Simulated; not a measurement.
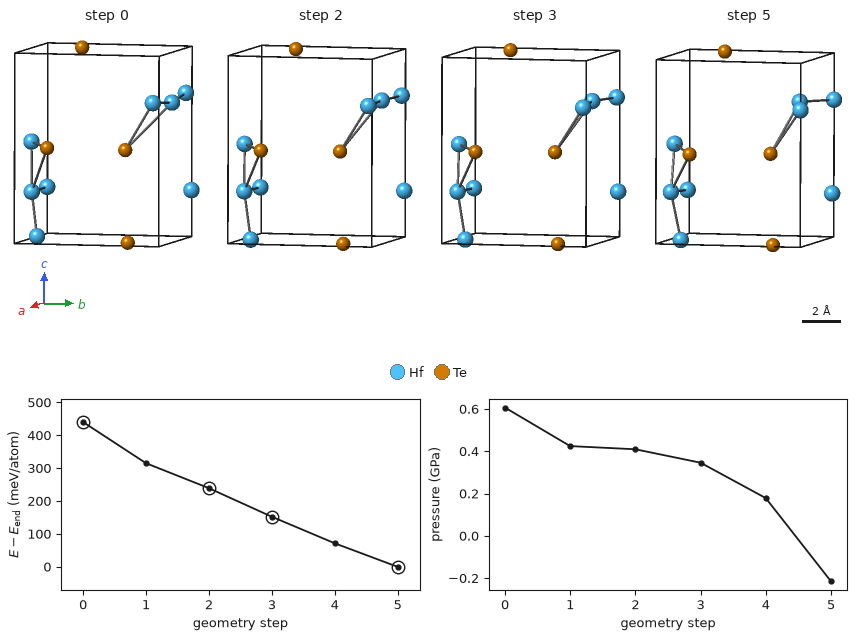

Frames of a relaxation of a crystal of Hf3Te2 (a generated structure, set up in P1) (coarse preliminary run), marked on the history of the run. Style: ball-and-stick. Shown: the cell of the calculation, slightly off an axis.

These are results of DFT PBE, scalar-relativistic, plane waves, PAW, not measurements. Set-up: plane-wave cutoff 420 eV; k-point mesh 4 × 4 × 2; occupations gaussian; smearing width 0.2 eV; no spin polarisation; cell and atoms relaxed; force threshold 0.025 eV/Å; at most 60 steps.

Question: Describe the path.

Answer: The run was cut off at its time limit before the relaxation converged, so the last structure is only a point on the way. Over 5 geometry steps the energy falls by 440 meV per atom. Largest force component: 5.3 eV/Å at the start, 2 eV/Å at the end. The pressure goes from 0.61 to −0.21 GPa. The largest move relative to the cell is that of a Hf atom, 0.83 Å along [1 −3 1]. Largest moves by element: Hf 0.83 Å, Te 0.27 Å. The drawn cell changes as follows: a 5.101 → 5.141 Å (+0.8 %), b 8.302 → 8.305 Å (0.0 %), c 10.260 → 9.912 Å (−3.4 %), α 88.8° → 89.0°, β 90.4° → 90.8°, γ 88.9° → 89.2°; the volume changes by −2.6 %. Among the contacts that change: Hf–Te 4.048 → 4.890 Å, Hf–Te 4.061 → 3.246 Å, Hf–Te 3.979 → 3.277 Å, Hf–Hf 3.683 → 3.119 Å. Bond angles that change, for instance: Hf–Hf–Hf 163.2° → 126.1°, Hf–Hf–Hf 167.4° → 137.0°, Hf–Hf–Hf 174.7° → 145.1°. The space group stays P1 (No. 1). From step 0 to 2: a Hf atom moves most (0.30 Å), volume −0.7 %, energy −201 meV per atom. From step 2 to 3: a Hf atom moves most (0.20 Å), volume −0.7 %, energy −86.9 meV per atom. From step 3 to 5: a Hf atom moves most (0.39 Å), volume −1.2 %, energy −152 meV per atom.

| step | E − E(0), meV/atom | largest force component, eV/Å | pressure, GPa | volume, Å³/atom |
| --- | --- | --- | --- | --- |
| 0 | 0.00 | 5.2678 | 0.61 | 43.434 |
| 1 | -125.11 | 0.9568 | 0.42 | 43.030 |
| 2 | -201.15 | 1.5891 | 0.41 | 43.130 |
| 3 | -288.03 | 2.0182 | 0.35 | 42.816 |
| 4 | -368.79 | 2.2388 | 0.18 | 42.533 |
| 5 | -440.41 | 2.0437 | -0.21 | 42.306 |

Time and hardware: the PBE cell relaxation behind this (10 atoms in its input) was stopped at its time limit after 7.1 min of wall time on one thread of Intel Xeon 6975P-C (Granite Rapids), with a peak memory of 1.2 GiB. Launch command: `dft run input.yaml --threads 1 --pin off --max-ram 2560MiB --backend cpu --events-out ev --progress --plain --runs-dir out`. The host was shared, so the time is rough. The program was a development build.
